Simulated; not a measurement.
**Ligand exchange: C2H8Ge + B(CH3)2(SiH3) → C2H10GeSi + BH(CH3)2**

Species: C2H8Ge (ethylgermane) `C[CH2][GeH3]`, singlet; B(CH3)2(SiH3), singlet; C2H10GeSi `C[CH2][GeH2][SiH3]`, singlet; BH(CH3)2, singlet. The partners trade H for SiH3: Ge–H and B–SiH3 bonds give way to Ge–SiH3 and B–H.

Shapes, held fixed at every level: PBE0-D4/def2-TZVP. Flexible molecules stand in one conformer, not always the lowest. Programs: an electronic-structure code. Electronic energies: no zero-point or thermal term.

```csv
level,kind,ΔE (kJ/mol),less CCSD(T)/def2-TZVPP
PBE-D4/def2-TZVPP,GGA,-34.1,+1.6
r2SCAN-D4/def2-TZVPP,meta-GGA,-35.3,+0.4
PBE0-D4/def2-TZVPP,global hybrid,-35.6,+0.1
wB97M-V/def2-TZVPP,range-separated hybrid,-36.4,-0.7
wB97X-V/def2-TZVPP,range-separated hybrid,-34.4,+1.3
CCSD/def2-TZVPP,coupled cluster or CI,-36.1,-0.4
CCSD(T)/def2-TZVPP,coupled cluster or CI,-35.7,0.0
```

The highest level, CCSD(T)/def2-TZVPP, gives ΔE = -35.7 kJ/mol; the levels span -36.4 to -34.1. The column of differences is taken from that level and isn't an error. No measured value is set beside it here. Relativity is left out for Ge. Outer-core shells of Ge are correlated, in sets that cover them unevenly.

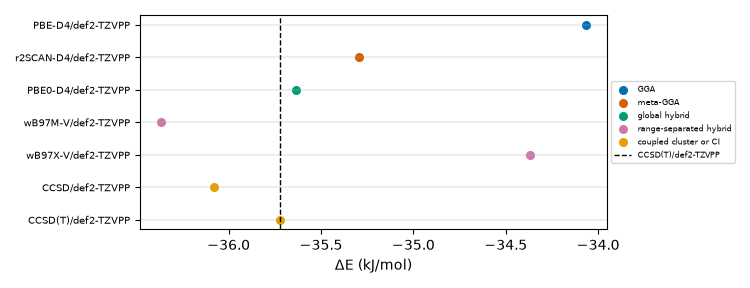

The values of the table, level by level.

Run times: 27 timed runs behind this (inputs of 10 to 14 atoms) needed 1.8 s to 1.8 min of wall time each (median 4.2 s), on 2 to 4 threads of AMD EPYC 7R13 or Arm Neoverse V2 (where recorded), plus one NVIDIA H100 GPU for 6 of the runs. Some hosts and some GPUs were shared, so the times are rough. The program was a development build.
